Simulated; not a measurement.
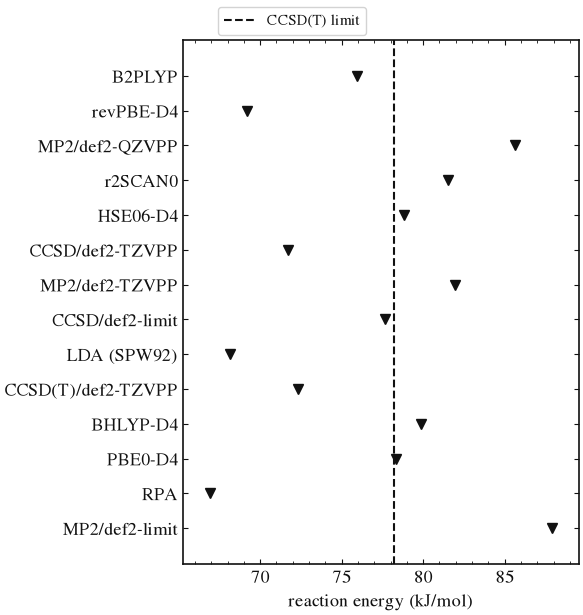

Electronic reaction energy of HfHOICl₂ ([OH][Hf]([Cl])([Cl])[I]) + CH₅N (CN) → CH₅Cl₂HfNO (C[NH][Hf]([OH])([Cl])[Cl]) + HI (I) (SMILES in brackets) at several levels (functionals in def2-TZVPP unless a basis is named), isolated molecules at PBE0-D4 triple-zeta geometries, minima by their frequencies, no zero-point or thermal terms. The line is frozen-core CCSD(T) at the basis limit (MP2 extrapolated from triple and quadruple zeta, plus CCSD(T) less MP2 in a smaller set). B2PLYP and RPA hold a correlation term that converges slowly with the basis, so part of the distance to the limit is basis error. No dispersion term is added to B2PLYP and r2SCAN0. The distance of MP2/def2-QZVPP, CCSD/def2-TZVPP, MP2/def2-TZVPP and CCSD(T)/def2-TZVPP to the limit includes basis error. Core potentials past Kr. The limit lies 5.9 kJ/mol from CCSD(T)/def2-TZVPP, so the line itself is uncertain by a part of that.

**What range do the values span, the line included?**

From 66.9 kJ/mol (RPA) to 87.9 kJ/mol (MP2/def2-limit).

**Give the values.**

```
             level  kJ/mol  less CCSD(T) limit
            B2PLYP    75.9                −2.3
         revPBE-D4    69.2                −9.0
    MP2/def2-QZVPP    85.6                 7.4
           r2SCAN0    81.6                 3.3
          HSE06-D4    78.8                 0.6
   CCSD/def2-TZVPP    71.7                −6.5
    MP2/def2-TZVPP    82.0                 3.7
   CCSD/def2-limit    77.6                −0.6
       LDA (SPW92)    68.1               −10.1
CCSD(T)/def2-TZVPP    72.3                −5.9
          BHLYP-D4    79.9                 1.7
           PBE0-D4    78.3                 0.1
               RPA    66.9               −11.3
    MP2/def2-limit    87.9                 9.7
     CCSD(T) limit    78.2                 0.0
```

Caveats: outer-core shells are correlated without core-valence functions, which makes the correlated values less sure; spin-orbit coupling is left out, and with I and Hf it can shift these values; one conformer of each flexible molecule.
